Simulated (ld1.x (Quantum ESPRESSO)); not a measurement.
# Pseudopotential generation for Te: TM, PBE

Task: generate the file, and judge it by its errors in other configurations, its logarithmic derivatives, its ghosts and its cutoff.

The numbers are computed with ld1.x (Quantum ESPRESSO) 7.5 (PBE, scalar-relativistic, spin-unpolarised reference atom).

## Step 1: The atom and the settings

Typed settings, in words:

- element: tellurium (Te, Z = 52)
- type: norm-conserving Troullier–Martins (Kleinman–Bylander form)
- frozen core: [Kr]
- valence charge: 16
- reference configuration: 4d10 5s2 5p4
- partial waves: 5s (bound): rc 1.85 bohr; 5p (bound): rc 1.75 bohr; 4d (bound): rc 1.45 bohr
- local potential: all-electron potential smoothed inside 1.10 bohr (lloc = -1)
- core correction: not asked for

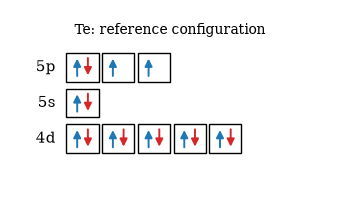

The outer shells as boxes. The arrows follow Hund's rule for the drawing; the calculation itself is spin-unpolarised.

An earlier all-electron run gives the scale for the radii.

All-electron outer shells of the reference configuration (PBE, scalar-relativistic, ld1.x):

| shell | level (eV) | outermost node (bohr) | outermost maximum (bohr) |
| --- | --- | --- | --- |
| 4s | -164.39 | 0.38 | 0.70 |
| 4p | -114.41 | 0.38 | 0.74 |
| 4d | -41.65 | 0.36 | 0.81 |
| 5s | -15.11 | 0.91 | 1.80 |
| 5p | -5.95 | 1.00 | 2.17 |

## Step 2: Generation

Te.in

```
 &input
   title='Te', zed=52., rel=1, dft='PBE', iswitch=3,
   config='[Kr] 4d10 5s2 5p4',
   nld=3, rlderiv=2.00, eminld=-5.0, emaxld=5.0, deld=0.02
 /
 &inputp
   pseudotype=2, tm=.true., lloc=-1, rcloc=1.10,
   nlcc=.false.,
   file_pseudopw='Te.UPF', file_wfcaegen='ae.wfc', file_wfcncgen='nc.wfc', file_beta='beta', file_chi='chi'
 /
3
5S  1  0   2.00   0.00  1.85  1.85  0.0
5P  2  1   4.00   0.00  1.75  1.75  0.0
4D  3  2  10.00   0.00  1.45  1.45  0.0
 &test
   configts(1)='4d10 5s2 5p4'
 /
```

Started as:

```console
$ ld1.x < Te.in > Te.out
```

What the program wrote to Te.out (without the banner and most projector matrices):

```text
     Program LD1 v.7.5
     --------------------------- All-electron run ----------------------------

     Te
     scalar relativistic calculation

     atomic number is 52.00
     dft =PBE   lsd =0 sic =0 latt =0  beta=0.20 tr2=1.0E-14
     Exchange-correlation= PBE
                           (   1   4   3   4   0   0   0)
     mesh =1245 r(mesh) =  99.36066 a.u. xmin = -7.00 dx = 0.01250
     1 Ry =  13.60569312 eV, c = 137.03599908

     n l     nl                  e(Ry)          e(Ha)          e(eV)
     1 0     1S 1( 2.00)     -2324.7109     -1162.3555    -31629.3034
     2 0     2S 1( 2.00)      -356.4935      -178.2468     -4850.3414
     2 1     2P 1( 6.00)      -320.0125      -160.0062     -4353.9918
     3 0     3S 1( 2.00)       -70.9437       -35.4718      -965.2379
     3 1     3P 1( 6.00)       -59.0864       -29.5432      -803.9118
     4 0     4S 1( 2.00)       -12.0823        -6.0411      -164.3877
     4 1     4P 1( 6.00)        -8.4089        -4.2045      -114.4091
     3 2     3D 1(10.00)       -41.1631       -20.5816      -560.0531
     4 2     4D 1(10.00)        -3.0615        -1.5307       -41.6533
     5 0     5S 1( 2.00)        -1.1104        -0.5552       -15.1083
     5 1     5P 1( 4.00)        -0.4375        -0.2188        -5.9531

     final scf error:  2.9E-15 reached in  25 iterations

     Etot =  -13588.969734 Ry,   -6794.484867 Ha, -184887.352059 eV

     Ekin =   14238.138353 Ry,    7119.069177 Ha,  193719.741078 eV
     Encl =  -32872.472217 Ry,  -16436.236108 Ha, -447252.769178 eV
     Eh   =    5396.402958 Ry,    2698.201479 Ha,   73421.802621 eV
     Exc  =    -351.038829 Ry,    -175.519414 Ha,   -4776.126579 eV

     normalization and overlap integrals

     s(1S/1S) =  1.000000  <r> =   0.0278  <r2> =    0.0010  r(max) =   0.0178
     s(2S/2S) =  1.000000  <r> =   0.1198  <r2> =    0.0169  r(max) =   0.1014
     s(2P/2P) =  1.000000  <r> =   0.1048  <r2> =    0.0134  r(max) =   0.0810
     s(3S/3S) =  1.000000  <r> =   0.3221  <r2> =    0.1186  r(max) =   0.2934
     s(3P/3P) =  1.000000  <r> =   0.3202  <r2> =    0.1189  r(max) =   0.2861
     s(4S/4S) =  1.000000  <r> =   0.7646  <r2> =    0.6608  r(max) =   0.7038
     s(4P/4P) =  1.000000  <r> =   0.8211  <r2> =    0.7688  r(max) =   0.7399
     s(3D/3D) =  1.000000  <r> =   0.2968  <r2> =    0.1043  r(max) =   0.2372
     s(4D/4D) =  1.000000  <r> =   0.9718  <r2> =    1.1108  r(max) =   0.8076
     s(5S/5S) =  1.000000  <r> =   2.0856  <r2> =    4.9430  r(max) =   1.7972
     s(5P/5P) =  1.000000  <r> =   2.6718  <r2> =    8.2888  r(max) =   2.1679

     ------------------------ End of All-electron run ------------------------

     --------------------- Generating NC pseudopotential ---------------------

      Generating local potential from pseudized AE potential:
      Matching radius rcloc =   1.1000

      Local pseudo, rcloc= 1.104 Estimated cut-off energy=    20.48 Ry

      Wfc   5S  rcut= 1.866  Using Troullier-Martins method

      Wfc   5P  rcut= 1.731  Using Troullier-Martins method

      Wfc   4D  rcut= 1.453  Using Troullier-Martins method

     ------------------- End of pseudopotential generation -------------------

     [... the all-electron block is printed once more ...]


     Computing logarithmic derivative in   1.99876
     Computing logarithmic derivative in   1.99876
     Computing the partial wave expansion
     R is outside the sphere for l=    0 j= 0.00
     R is outside the sphere for l=    1 j= 0.00
     R is outside the sphere for l=    2 j= 0.00

     ---------------------- Testing the pseudopotential ----------------------

     Te
     scalar relativistic calculation

     atomic number is 52.00   valence charge is 16.00
     dft =PBE   lsd =0 sic =0 latt =0  beta=0.20 tr2=1.0E-14
     mesh =1245 r(mesh) =  99.36066 xmin = -7.00 dx = 0.01250

     n l     nl             e AE (Ry)        e PS (Ry)    De AE-PS (Ry)
     3 2     4D   1(10.00)       -3.06146       -3.06147        0.00001
     1 0     5S   1( 2.00)       -1.11044       -1.11044        0.00001
     2 1     5P   1( 4.00)       -0.43754       -0.43754       -0.00001

     eps = 1.5E-15  iter = 13

     Etot =  -13588.969734 Ry,   -6794.484867 Ha, -184887.352059 eV
     Etotps =  -188.353400 Ry,     -94.176700 Ha,   -2562.678564 eV

     Ekin =     127.268254 Ry,      63.634127 Ha,    1731.572812 eV
     Encl =    -458.639524 Ry,    -229.319762 Ha,   -6240.108615 eV
     Ehrt =     159.735896 Ry,      79.867948 Ha,    2173.317587 eV
     Ecxc =     -19.884668 Ry,      -9.942334 Ha,    -270.544687 eV
     Epseu=       3.166641 Ry,       1.583320 Ha,      43.084340 eV

     ---------------------- End of pseudopotential test ----------------------
```

Wall time 1.6 s (1 thread of Neoverse-V1, shared host). (Generation and the later configuration tests together.)

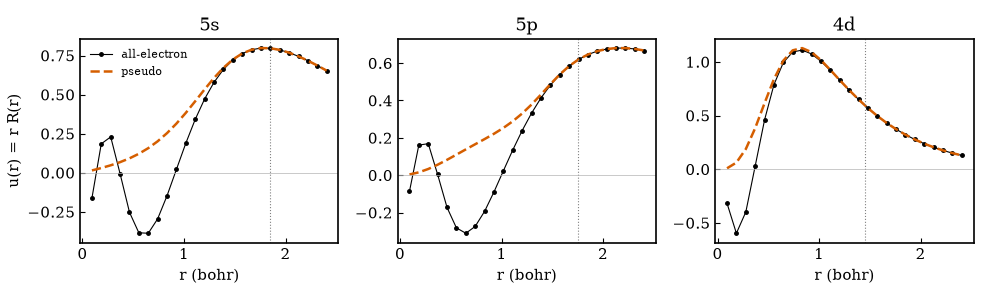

All-electron and pseudo partial waves (5s, 5p, 4d), with the matching radii dotted. The curves join 26 sampled radii, too few to resolve the innermost nodes.

## Step 3: Transferability test

Te.test.in

```
 &input
   title='Te', zed=52., rel=1, dft='PBE', iswitch=2,
   config='[Kr] 4d10 5s2 5p4'
 /
 &test
   file_pseudo='Te.UPF', nconf=8,
   configts(1)='4d10 5s2 5p4',
   configts(2)='4d10 5s2 5p3',
   configts(3)='4d10 5s2 5p2',
   configts(4)='4d10 5s2 5p1',
   configts(5)='4d10 5s2 5p0',
   configts(6)='4d10 5s1 5p4',
   configts(7)='4d9 5s2 5p5',
   configts(8)='4d10 5s1 5p5'
 /
```

Started as:

```console
$ ld1.x < Te.test.in > Te.test.out
```

Te.test.out, the pseudopotential blocks:

```text
     ---------------------- Testing the pseudopotential ----------------------

     Te
     scalar relativistic calculation

     atomic number is 52.00   valence charge is 16.00
     dft =PBE   lsd =0 sic =0 latt =0  beta=0.20 tr2=1.0E-14
     mesh =1245 r(mesh) =  99.36066 xmin = -7.00 dx = 0.01250

     n l     nl             e AE (Ry)        e PS (Ry)    De AE-PS (Ry)
     3 2     4D   1(10.00)       -3.06146       -3.06147        0.00001
     1 0     5S   1( 2.00)       -1.11044       -1.11044        0.00001
     2 1     5P   1( 4.00)       -0.43754       -0.43754       -0.00001

     eps = 6.1E-16  iter =  9

     Etot =  -13588.969734 Ry,   -6794.484867 Ha, -184887.352059 eV
     Etotps =  -188.353400 Ry,     -94.176700 Ha,   -2562.678556 eV

     Ekin =     127.268255 Ry,      63.634128 Ha,    1731.572823 eV
     Encl =    -458.639524 Ry,    -229.319762 Ha,   -6240.108614 eV
     Ehrt =     159.735896 Ry,      79.867948 Ha,    2173.317583 eV
     Ecxc =     -19.884668 Ry,      -9.942334 Ha,    -270.544687 eV
     Epseu=       3.166640 Ry,       1.583320 Ha,      43.084339 eV

     ---------------------- End of pseudopotential test ----------------------

     ---------------------- Testing the pseudopotential ----------------------

     Te
     [...]
     n l     nl             e AE (Ry)        e PS (Ry)    De AE-PS (Ry)
     3 2     4D   1(10.00)       -3.72467       -3.72182       -0.00286
     1 0     5S   1( 2.00)       -1.72300       -1.72261       -0.00040
     2 1     5P   1( 3.00)       -1.00564       -1.00541       -0.00023

     eps = 4.1E-15  iter = 19

     Etot =  -13588.254684 Ry,   -6794.127342 Ha, -184877.623306 eV
     Etotps =  -187.638270 Ry,     -93.819135 Ha,   -2552.948715 eV
     dEtot_ae =       0.715050 Ry
     dEtot_ps =       0.715130 Ry,   Delta E=      -0.000080 Ry

     [...]
     ---------------------- End of pseudopotential test ----------------------

     ---------------------- Testing the pseudopotential ----------------------

     Te
     [...]
     n l     nl             e AE (Ry)        e PS (Ry)    De AE-PS (Ry)
     3 2     4D   1(10.00)       -4.48250       -4.47447       -0.00802  !
     1 0     5S   1( 2.00)       -2.40445       -2.40322       -0.00123
     2 1     5P   1( 2.00)       -1.63930       -1.63847       -0.00083

     eps = 5.6E-15  iter = 25

     Etot =  -13586.937253 Ry,   -6793.468626 Ha, -184859.698745 eV
     Etotps =  -186.320984 Ry,     -93.160492 Ha,   -2535.026127 eV
     dEtot_ae =       2.032481 Ry
     dEtot_ps =       2.032416 Ry,   Delta E=       0.000065 Ry

     [...]
     ---------------------- End of pseudopotential test ----------------------

     ---------------------- Testing the pseudopotential ----------------------

     Te
     [...]
     n l     nl             e AE (Ry)        e PS (Ry)    De AE-PS (Ry)
     3 2     4D   1(10.00)       -5.31680       -5.30096       -0.01584  !
     1 0     5S   1( 2.00)       -3.13782       -3.13500       -0.00281
     2 1     5P   1( 1.00)       -2.32305       -2.32084       -0.00220

     eps = 8.3E-15  iter = 28

     Etot =  -13584.960316 Ry,   -6792.480158 Ha, -184832.801151 eV
     Etotps =  -184.344947 Ry,     -92.172473 Ha,   -2508.140775 eV
     dEtot_ae =       4.009418 Ry
     dEtot_ps =       4.008453 Ry,   Delta E=       0.000965 Ry

     [...]
     ---------------------- End of pseudopotential test ----------------------

     ---------------------- Testing the pseudopotential ----------------------

     Te
     [...]
     n l     nl             e AE (Ry)        e PS (Ry)    De AE-PS (Ry)
     3 2     4D   1(10.00)       -6.21646       -6.18971       -0.02675  !
     1 0     5S   1( 2.00)       -3.91293       -3.90700       -0.00593  !
     2 1     5P   1( 0.00)       -3.04765       -3.04237       -0.00527  !

     eps = 9.4E-15  iter = 18

     Etot =  -13582.278844 Ry,   -6791.139422 Ha, -184796.317860 eV
     Etotps =  -181.666302 Ry,     -90.833151 Ha,   -2471.695950 eV
     dEtot_ae =       6.690890 Ry
     dEtot_ps =       6.687098 Ry,   Delta E=       0.003792 Ry

     [...]
     ---------------------- End of pseudopotential test ----------------------

     ---------------------- Testing the pseudopotential ----------------------

     Te
     [...]
     n l     nl             e AE (Ry)        e PS (Ry)    De AE-PS (Ry)
     3 2     4D   1(10.00)       -3.82493       -3.82129       -0.00365
     1 0     5S   1( 1.00)       -1.78038       -1.77956       -0.00082
     2 1     5P   1( 4.00)       -1.05093       -1.05049       -0.00044

     eps = 7.3E-15  iter = 32

     Etot =  -13587.531278 Ry,   -6793.765639 Ha, -184867.780870 eV
     Etotps =  -186.915083 Ry,     -93.457542 Ha,   -2543.109265 eV
     dEtot_ae =       1.438456 Ry
     dEtot_ps =       1.438316 Ry,   Delta E=       0.000140 Ry

     [...]
     ---------------------- End of pseudopotential test ----------------------

     ---------------------- Testing the pseudopotential ----------------------

     Te
     [...]
     n l     nl             e AE (Ry)        e PS (Ry)    De AE-PS (Ry)
     3 2     4D   1( 9.00)       -3.51714       -3.55202        0.03488  !
     1 0     5S   1( 2.00)       -1.24575       -1.24381       -0.00195
     2 1     5P   1( 5.00)       -0.51555       -0.51320       -0.00236

     eps = 7.8E-15  iter = 25

     Etot =  -13586.157940 Ry,   -6793.078970 Ha, -184849.095647 eV
     Etotps =  -185.522751 Ry,     -92.761375 Ha,   -2524.165613 eV
     dEtot_ae =       2.811794 Ry
     dEtot_ps =       2.830649 Ry,   Delta E=      -0.018855 Ry

     [...]
     ---------------------- End of pseudopotential test ----------------------

     ---------------------- Testing the pseudopotential ----------------------

     Te
     [...]
     n l     nl             e AE (Ry)        e PS (Ry)    De AE-PS (Ry)
     3 2     4D   1(10.00)       -3.16026       -3.15936       -0.00090
     1 0     5S   1( 1.00)       -1.16552       -1.16517       -0.00035
     2 1     5P   1( 5.00)       -0.47804       -0.47790       -0.00014

     eps = 9.1E-15  iter = 23

     Etot =  -13588.289507 Ry,   -6794.144754 Ha, -184878.097105 eV
     Etotps =  -187.673221 Ry,     -93.836611 Ha,   -2553.424253 eV
     dEtot_ae =       0.680227 Ry
     dEtot_ps =       0.680179 Ry,   Delta E=       0.000048 Ry

     [...]
     ---------------------- End of pseudopotential test ----------------------
```

Excitation and ionisation energies from 4d10 5s2 5p4, with the error of the potential.

| valence configuration | charge | ΔE all-electron (eV) | error AE − PS (meV) |
| --- | --- | --- | --- |
| 4d10 5s2 5p3 | +1 | 9.729 | -1.1 |
| 4d10 5s2 5p2 | +2 | 27.653 | +0.9 |
| 4d10 5s2 5p1 | +3 | 54.551 | +13 |
| 4d10 5s2 5p0 | +4 | 91.034 | +52 |
| 4d10 5s1 5p4 | +1 | 19.571 | +1.9 |
| 4d9 5s2 5p5 | 0 | 38.256 | -257 |
| 4d10 5s1 5p5 | 0 | 9.255 | +0.7 |

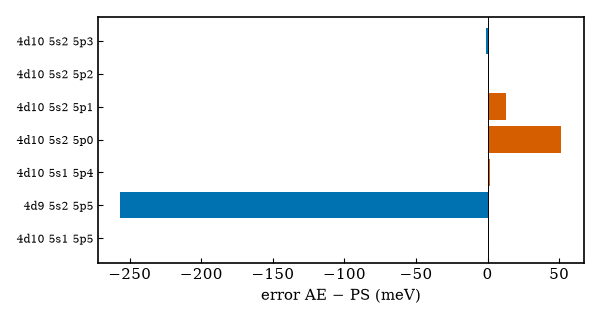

Error of the potential in each test configuration.

## Step 4: Scattering by logarithmic derivatives

Taken from the files of the generation run. The phase is arctan(r·u′/u) with u = r·R, unwrapped, with energies in Ry. A pole is an energy at which the radial function vanishes at the test radius. The pseudo phase is shifted by a multiple of π to meet the all-electron one at the reference energy. Levels narrower than the energy grid can be missing from the poles. The last column is the largest difference on the grid between −1 and +1 Ry.

| channel | radius (bohr) | reference (Ry) | poles AE | poles PS | window around the reference with phases within 0.05 rad (Ry) | largest difference near zero (rad) |
| --- | --- | --- | --- | --- | --- | --- |
| s | 2.00 | -1.11 | 2.55 | 1.98 | below 2.4 | 0.020 |
| p | 2.00 | -0.44 | 4.50 | 4.01 | the whole range | 0.010 |
| d | 2.00 | -3.06 | -2.82 | -2.82 | the whole range | 0.002 |

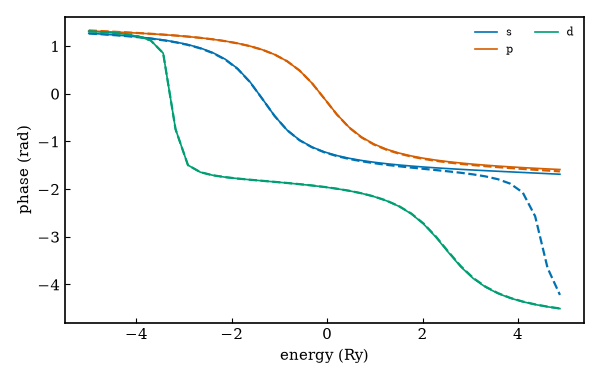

All-electron (solid) and pseudo (dashed) phases against energy.

## Step 5: Plane-wave convergence, by spherical Bessel functions

A separate test, outside the generator: the pseudo-atom's Hamiltonian at the reference potential is diagonalised in spherical Bessel functions j_l(qr) that vanish at 20 bohr, with q² up to the cutoff.

All-electron valence levels (Ry): 5s -1.1104, 5p -0.4375, 4d -3.0615. The lowest levels of each channel (Ry) by cutoff; the last column sums, over occupied levels, occupation times the distance from the level at 400 Ry. A positive value at high cutoff is not a bound level.

```csv
cutoff (Ry),s #1,s #2,p #1,p #2,d #1,f #1,Σ f·Δε (mRy)
8,-2.1508,-1.0175,-0.4223,0.0258,-0.1201,0.1128,29660.9
15,-8.1912,-1.0996,-0.4412,0.0252,-0.6317,0.1128,24333.5
21,-13.2319,-1.1031,-0.4533,0.0249,-1.2641,0.1128,18051.7
35,-17.8041,-1.1099,-3.4925,-0.4363,-2.2795,0.1128,7825.3
45,-18.9649,-1.1102,-4.6985,-0.4369,-2.7065,0.1128,3552.5
60,-19.6001,-1.1104,-5.3313,-0.4372,-2.9848,0.1128,768.1
80,-19.7919,-1.1104,-5.6405,-0.4374,-3.0530,0.1128,84.9
100,-19.8427,-1.1104,-5.7295,-0.4375,-3.0610,0.1128,4.5
110,-19.8492,-1.1104,-5.7421,-0.4375,-3.0612,0.1128,2.8
140,-19.8540,-1.1104,-5.7499,-0.4375,-3.0613,0.1128,1.6
160,-19.8544,-1.1104,-5.7504,-0.4375,-3.0614,0.1128,0.6
200,-19.8545,-1.1104,-5.7508,-0.4375,-3.0615,0.1128,0.1
400,-19.8545,-1.1104,-5.7508,-0.4375,-3.0615,0.1128,0.0
```

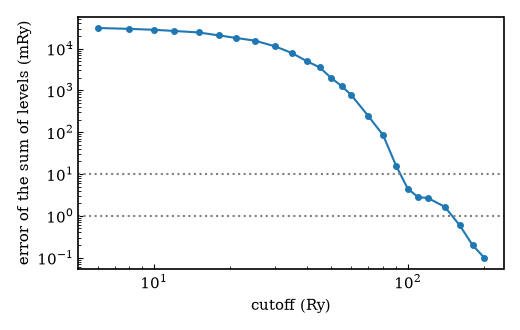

Occupation-weighted error of the valence levels against the cutoff; the dotted lines mark 10 and 1 mRy.

The sum stays within 10 mRy from 100 Ry and within 1 mRy from 160 Ry. The sum leaves out empty levels, which can need more. Ghost test: ghost states, bound below the all-electron valence or empty levels of the same l: s at -270.1 eV, p at -78.2 eV.

## Step 6: What came out

```
                                                quantity                            value
               cutoffs for 10 and 1 mRy, occupied levels                100 Ry and 160 Ry
                                            bound ghosts  s at -270.13 eV, p at -78.24 eV
                            largest test error (AE − PS)        -257 meV, for 4d9 5s2 5p5
largest phase difference near zero energy, channels read                        0.020 rad
```

It has a bound ghost (s, p), a state that the atom doesn't have, and that rules the file out. The worst unpolarised test, 4d9 5s2 5p5, is off by 257 meV on 38.3 eV; by total energies transferability rates as poor. By its cutoff, 100 Ry for the looser tolerance, it is hard. The slowest occupied level is 4d: taken alone it needs 100 Ry to come within 1 mRy, against 40 Ry for 5p. Near zero energy the phases of the channels with partial waves agree within 0.020 rad. In the s channel the atom's pole at 2.55 Ry sits lower, at 1.98 Ry, in the pseudo curve.
